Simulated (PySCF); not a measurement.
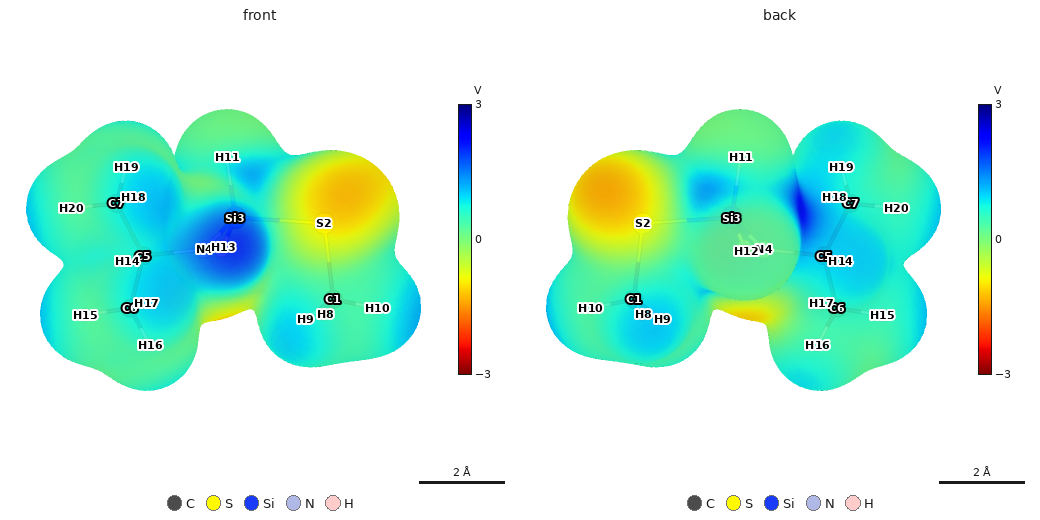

*C4H13NSSi (SMILES CS[SiH2]NC(C)C). The electrostatic potential painted on the density surface at 0.004 e/bohr³, seen from the front and from behind; red is negative and blue positive.*

Geometry: GFN2-xTB.

Theory: PBE0/pcSseg-1, SCF density, gas phase, non-relativistic (PySCF 2.14.0).

```yaml
atoms:
  - { symbol: C, position_ang: [3.4278, 0.2045, -0.3531] }
  - { symbol: S, position_ang: [2.6873, 1.4759, 0.7181] }
  - { symbol: Si, position_ang: [0.7266, 1.5925, -0.1446] }
  - { symbol: N, position_ang: [0.0026, 0.0659, 0.1146] }
  - { symbol: C, position_ang: [-1.3247, -0.2805, -0.3496] }
  - { symbol: C, position_ang: [-1.3994, -1.7832, -0.6107] }
  - { symbol: C, position_ang: [-2.3992, 0.1571, 0.6456] }
  - { symbol: H, position_ang: [3.5176, 0.5937, -1.3625] }
  - { symbol: H, position_ang: [2.8100, -0.6873, -0.3449] }
  - { symbol: H, position_ang: [4.4105, -0.0162, 0.0499] }
  - { symbol: H, position_ang: [0.1509, 2.7725, 0.4943] }
  - { symbol: H, position_ang: [0.8514, 1.7650, -1.5898] }
  - { symbol: H, position_ang: [0.2438, -0.4409, 0.9564] }
  - { symbol: H, position_ang: [-1.4758, 0.2576, -1.2908] }
  - { symbol: H, position_ang: [-2.3688, -2.0475, -1.0246] }
  - { symbol: H, position_ang: [-0.6264, -2.0808, -1.3147] }
  - { symbol: H, position_ang: [-1.2542, -2.3348, 0.3164] }
  - { symbol: H, position_ang: [-2.2623, -0.3542, 1.5964] }
  - { symbol: H, position_ang: [-2.3330, 1.2287, 0.8160] }
  - { symbol: H, position_ang: [-3.3898, -0.0772, 0.2648] }
```

> Which sites attract a positive test charge, and which a negative one?

A positive charge is drawn to the negative regions and a negative charge to the positive ones. The most negative region (about −1.3 V) lies over S2, the most positive (about +2.1 V) over Si3 and H13.

The PBE0/pcSseg-1 NMR shielding run behind this (20 atoms in its input) took 37 s of wall time on one thread of Arm Neoverse V2, with a peak memory of 1 GiB. The host was shared with other jobs, which can slow a run.
